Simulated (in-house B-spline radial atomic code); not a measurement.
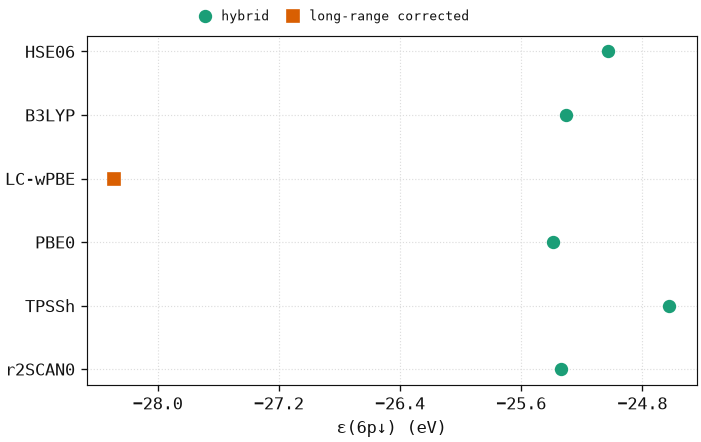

The Rn²⁺ ion; electrons: [Xe] 4f14 5d10 6s2 6p4 (high spin). All runs are scalar-relativistic, spin-polarised and spherical, computed with an in-house B-spline radial code (spin-free X2C). The plot shows the eigenvalue (eV) of the 6p down orbital by 6 methods.

Question: Rank the methods.

Answer: The deepest is LC-wPBE (−28.3) and the shallowest TPSSh (−24.6), a spread of 3.66 eV. In order (eV): LC-wPBE (−28.3), PBE0 (−25.4), r2SCAN0 (−25.3), B3LYP (−25.3), HSE06 (−25.0), TPSSh (−24.6). The semi-empirical ionisation energy (NIST) is 29.4 eV, and minus the eigenvalue comes closest to it for LC-wPBE.

Cost: 6 timed runs behind this took 0.88 to 6.5 s of wall time each (median 1.1 s), on one thread (processor not recorded).
